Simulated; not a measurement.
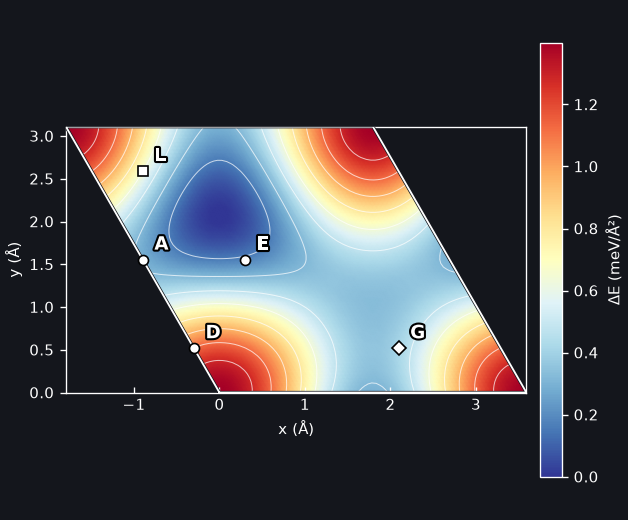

A bilayer of two SnTeS sheets of the 1H type, the upper one turned by 180 degrees about the normal (6 atoms in the cell). 
- The upper layer of a bilayer is slid over the lower one; relaxed at each slide: nothing; the origin of the map has Te6 above S2; the distance between the facing planes is held at 3.79 Å.
- Places are given modulo a cell vector. The map is drawn in real space over the plane of the slide.
- Grid: 6 × 6 points; 10 points were computed and 26 follow by symmetry.
- Energies: meV/Å², counted from the lowest grid point.
- At a held distance the lowest stacking need not be the one that binds best once the distance relaxes.
- These are results of DFT PBE+D3(BJ), scalar-relativistic, plane waves, PAW, not measurements. Settings: cutoff 420 eV, k-mesh 9×9×1, gaussian smearing 0.1 eV, no spin polarisation.

Drawn: a smooth colour map with a few white contour lines, the outline of one cell of the plane, lettered points. Between grid points the surface is interpolated.

Question: Is G the lowest point of the computed grid?

Answer: No. G lies 0.41 meV/Å² above the lowest grid point, which is at (2/6, 4/6) of the cell vectors.

Question: Rank the lettered points by energy, lowest first.

Answer: E (0.18 meV/Å²), A (0.29 meV/Å²), G (0.41 meV/Å²), L (0.64 meV/Å²), D (1.12 meV/Å²).

Time and hardware: the run behind this (6 atoms in its input) took 5.1 min of wall time on one thread of Arm Neoverse V1. The command was `dft run input.yaml --threads 1 --pin off --max-ram 3072MiB --backend cpu --events-out ev --progress --plain --runs-dir out`. The host was shared, and the program was a development build.
